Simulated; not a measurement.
**CH₄BSSi (charge +1): molecular dynamics (part 5 of 5)**

The same run, continued: CH₄BSSi, charge +1, SMILES B1C=[SiH][SH+]1; RHF/6-31G*. It belongs to a series of runs on one base structure; here: dynamics from the start.

Geometry of the input (Å):
```
B  -0.9100  0.5837  -0.3830
C  0.3340  1.1605  0.2048
Si 1.1607  -0.3217  0.3381
S  -0.3168  -1.2768  -0.9562
H  -2.0347  0.8657  -0.5596
H  0.4981  2.1574  0.5642
H  2.2542  -1.0590  0.9527
H  -0.9855  -2.1098  -0.1609
```

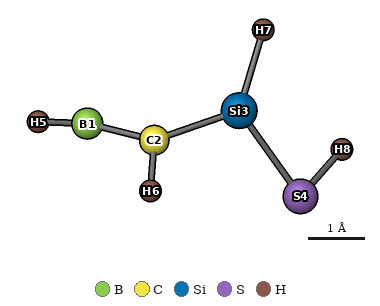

**Figure 1.** The geometry at step 500 of the log (ball-and-stick view, seen at a tilt; atoms are numbered from 1 in the order of the input).

**Summary**

- outcome: finished
- mean temperature over the second half: 943 K
- trajectory: 500 steps, 500 fs
- ensemble: nvt_nose_hoover
- temperature in the input: 1000.0 K
- time step: 1.0 fs
- potential energy (last step): −20435.5186 eV
- mean-field energy (last step): −20435.5186 eV
- largest force (length of the vector) (last step): 3.304 eV/Å
- wall time: 8.7 min
- peak memory: 0.13 GiB

Hardware used: one thread of Arm Neoverse V2. The host was shared with other jobs. The program was a development build.
